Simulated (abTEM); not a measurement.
# Atom columns of RbCdF₃ along [001]: a STEM simulation

RbCdF₃ in the cubic space group Pm3̄m, with a = 4.461 Å. Multislice simulation (abTEM) with 200 keV electrons focused to a probe of 21 mrad half-angle, through 36 Å of crystal along [001], averaged over 2 snapshots of vibrating atoms. The potential is that of free atoms plus the change by bonding from a density by PBE in GPAW (a 550 eV cutoff and 4 × 4 × 4 k-points). The annular bright-field detector collects from 10 to 21 mrad.

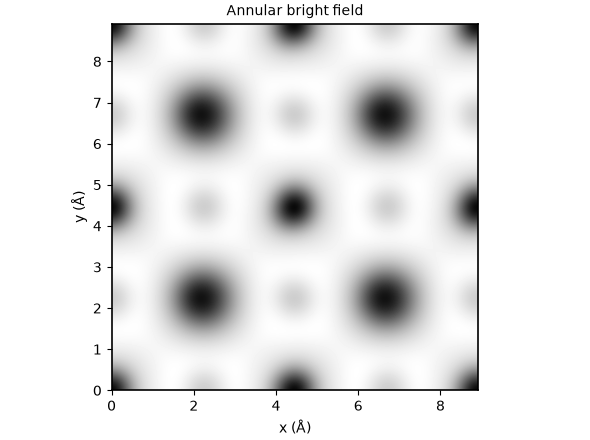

In the annular bright field atoms are dark: the Rb column lies about 41 % under the open gap, Cd/F about 38 % and F about 7 %. In the length of one repeat the Cd/F column holds two atoms and the Rb column one.

The structure is taken as given: this run doesn't tell whether it is the form that the compound takes at room conditions.

Measured cost: 24 s on 1 thread of AMD EPYC 7B13 (Zen 3), shared host (abTEM, STEM image, RbCdF3).
